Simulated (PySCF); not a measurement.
**Ti⁺: atomic calculation**

- system: Ti⁺, configuration 1s2 2s2 2p6 3s2 3p6 3d2 4s1, multiplicity 4.
- method: unrestricted PBE0, aug-cc-pVDZ-DK, spin-free X2C-1e, Gaussian nucleus (PySCF)

## Input
```python
from pyscf import gto, scf, dft, mp, cc
import basis_set_exchange as bse
mol = gto.M(atom="Ti 0 0 0", charge=1, spin=3, symmetry="D2h",
            basis=gto.basis.parse(bse.get_basis("aug-cc-pVDZ-DK", elements=["Ti"], fmt="nwchem", header=False)),
            nucmod="G")
mf = dft.UKS(mol, xc="PBE0").sfx2c1e()
mf.irrep_nelec = {'Ag': (5, 3), 'B1g': (1, 0), 'B1u': (2, 2), 'B2u': (2, 2), 'B3u': (2, 2)}
mf.kernel()
```

The script is an equivalent of what the driver set up; the driver computed the properties (radii, ⟨L²⟩, response) afterwards. It also set what the script leaves out: max_cycle = 50, level_shift = 0.1, guess = sap. It held the occupations shell by shell, which the script's counts by irreducible representation don't always enforce.

The run was one of a batch that the task file lists, launched with:
```bash
OMP_NUM_THREADS=1 python <driver script> TASK.json OUT
```

## Log (extracts)
```
damping factor = 0
level_shift factor = 0.1
DIIS = <class 'pyscf.scf.diis.CDIIS'>
diis_start_cycle = 1
diis_space = 10
diis_damp = 0
SCF conv_tol = 1e-09
SCF conv_tol_grad = None
number electrons alpha = 12  beta = 9
irrep_nelec {'Ag': (5, 3), 'B1g': (1, 0), 'B2g': (0, 0), 'B3g': (0, 0), 'Au': (0, 0), 'B1u': (2, 2), 'B2u': (2, 2), 'B3u': (2, 2)}
XC functionals = PBE0
    C. Adamo and V. Barone.,  J. Chem. Phys. 110, 6158 (1999)
    M. Ernzerhof and G. E. Scuseria.,  J. Chem. Phys. 110, 5029 (1999)
alpha HOMO (Ag) = -1.26918600868149  LUMO (B3g) = -1.2691860086871

WARN: HOMO -1.26918600868149 >= LUMO -1.26918600868919

cycle= 1 E= -852.7588418915  delta_E= -0.834  |g|= 0.836  |ddm|= 3.31
alpha HOMO (B1g) = -0.0513410235800586  LUMO (Ag) = -0.0513673614615889

WARN: HOMO -0.0513410235800586 >= LUMO -0.0915731381146481

cycle= 2 E= -852.837022711829  delta_E= -0.0782  |g|= 0.905  |ddm|= 2.86
alpha HOMO (Ag) = -0.353394100959002  LUMO (Ag) = -0.263598923758469
  HOMO = -0.353394100959  LUMO = -0.263598923758  gap/eV = 2.44345
cycle= 3 E= -853.23516534384  delta_E= -0.398  |g|= 0.23  |ddm|= 0.887
alpha HOMO (Ag) = -0.420186996170617  LUMO (Ag) = -0.263895418531327
  HOMO = -0.420186996171  LUMO = -0.263895418531  gap/eV = 4.25291
cycle= 4 E= -853.271079684676  delta_E= -0.0359  |g|= 0.0303  |ddm|= 0.352
alpha HOMO (Ag) = -0.425508167544383  LUMO (B3g) = -0.258340608377563
  HOMO = -0.425508167544  LUMO = -0.258340608378  gap/eV = 4.54886
cycle= 5 E= -853.272316097966  delta_E= -0.00124  |g|= 0.00479  |ddm|= 0.121
alpha HOMO (Ag) = -0.422691150357509  LUMO (B3g) = -0.25234995507777
  HOMO = -0.422691150358  LUMO = -0.252349955078  gap/eV = 4.63522
cycle= 6 E= -853.272356286815  delta_E= -4.02e-05  |g|= 0.000942  |ddm|= 0.061
alpha HOMO (Ag) = -0.422310709569552  LUMO (B3g) = -0.251823138649593
  HOMO = -0.42231070957  LUMO = -0.25182313865  gap/eV = 4.63920
cycle= 7 E= -853.272358479707  delta_E= -2.19e-06  |g|= 0.000237  |ddm|= 0.0155
alpha HOMO (Ag) = -0.422322346654092  LUMO (Ag) = -0.251857019289156
  HOMO = -0.422322346654  LUMO = -0.251857019289  gap/eV = 4.63860
cycle= 8 E= -853.272358639852  delta_E= -1.6e-07  |g|= 5.49e-05  |ddm|= 0.00336
alpha HOMO (Ag) = -0.42231747651214  LUMO (B3g) = -0.25184646265287
  HOMO = -0.422317476512  LUMO = -0.251846462653  gap/eV = 4.63875
cycle= 9 E= -853.272358649682  delta_E= -9.83e-09  |g|= 1.34e-05  |ddm|= 0.000813
alpha HOMO (Ag) = -0.422317728886858  LUMO (B3g) = -0.251846481089852
  HOMO = -0.422317728887  LUMO = -0.25184648109  gap/eV = 4.63876
cycle= 10 E= -853.27235865026  delta_E= -5.78e-10  |g|= 3.25e-06  |ddm|= 0.000189
converged SCF energy = -853.27235865026  <S^2> = 3.7506058  2S+1 = 4.0003029
```

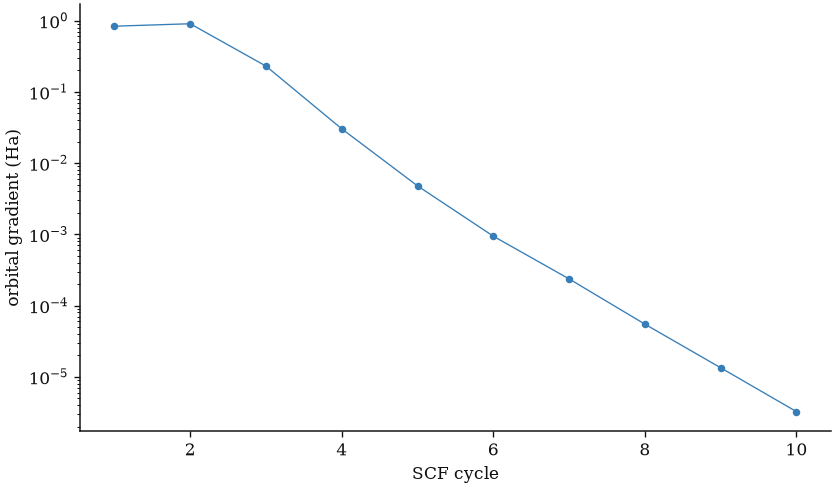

Convergence: orbital gradient against the SCF cycle. The residual falls almost steadily, with no more than small rises or pauses. It goes from 0.84 to 3.2×10⁻⁶ in 10 steps.

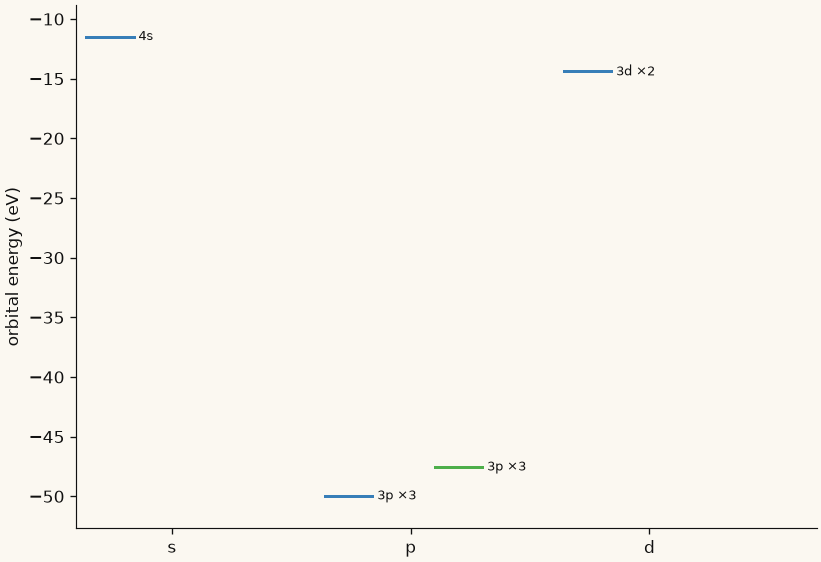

Orbital energies of the mean field, from the top down to −50.0 eV, by angular momentum, α spin at the left of each column and β at the right; ×n counts the orbitals under one label. The highest filled orbital is 4s α at −11.5 eV, the lowest empty one d α at −6.85 eV.

## Results in brief

| quantity | value |
| --- | --- |
| outcome | converged |
| total energy | −853.272359 hartree |
| ⟨S²⟩ | 3.751 |
| ⟨L²⟩ | 12.01 |
| SCF iterations | 10 |
| hardware | 1 thread of Arm Neoverse V1, 23 GiB of memory available, shared host |
| wall time | 1.8 s |

## Remarks

To bear in mind: level shift left on, which raises the virtual orbital energies.
